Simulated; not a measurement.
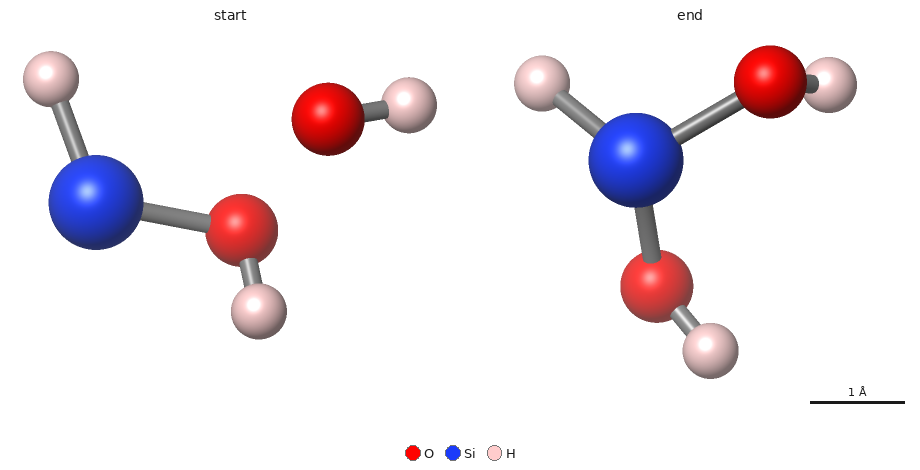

The structure of SiH₃O₂ (multiplicity 2) before (left) and after (right) a relaxation, at one scale.

Style: ball-and-stick. Shown face on.

The calculation used UKS PBE-D4/def2-SVP.

Input
```yaml
crystal:
  periodic: [false, false, false]
  atoms:
    - {symbol: O, position_ang: [-1.186192, -0.443353, -0.202504]}
    - {symbol: Si, position_ang: [1.071045, 0.255000, 1.010865]}
    - {symbol: O, position_ang: [0.358939, 0.083273, -0.457085]}
    - {symbol: H, position_ang: [-1.625271, -0.879016, -0.934745]}
    - {symbol: H, position_ang: [0.381535, 0.975311, -0.837424]}
    - {symbol: H, position_ang: [0.947620, -0.825973, 1.923370]}
basis:
  gaussian: {orbitals: def2-SVP}
magnetization: {spin_polarized: true, initial_magnetization: 1}
hamiltonian: {xc: pbe, dispersion: d4}
relax: {f_tol: 0.03, max_steps: 250}
```

Run as
```bash
dft run in.yaml --threads 2 --pin off --events-out ev --progress --plain --max-ram 4352MiB
```

**Describe what moved and what it gained.**

After 14 geometry steps the energy has fallen by 5.800 eV. Largest force component: 4.6 eV/Å at the start, 0.022 eV/Å at the end. Si2 moves most after the best rigid fit: 1.03 Å. By element the largest moves are Si 1.03 Å, O 0.80 Å, H 0.50 Å. Some distances before and after: O1–O3 1.652 → 2.795 Å, O1–Si2 2.656 → 1.685 Å, Si2–H6 1.420 → 1.516 Å, Si2–O3 1.641 → 1.689 Å. New bonds form: O1–Si2 (2.66 → 1.69 Å). Among the angles between lasting bonds that change: O3–Si2–H6 117.2° → 102.7°, Si2–O3–H5 104.2° → 115.1°. Cost: 20 s on 2 threads of Intel Xeon Platinum 8375C @ 2.90GHz, on a shared host.
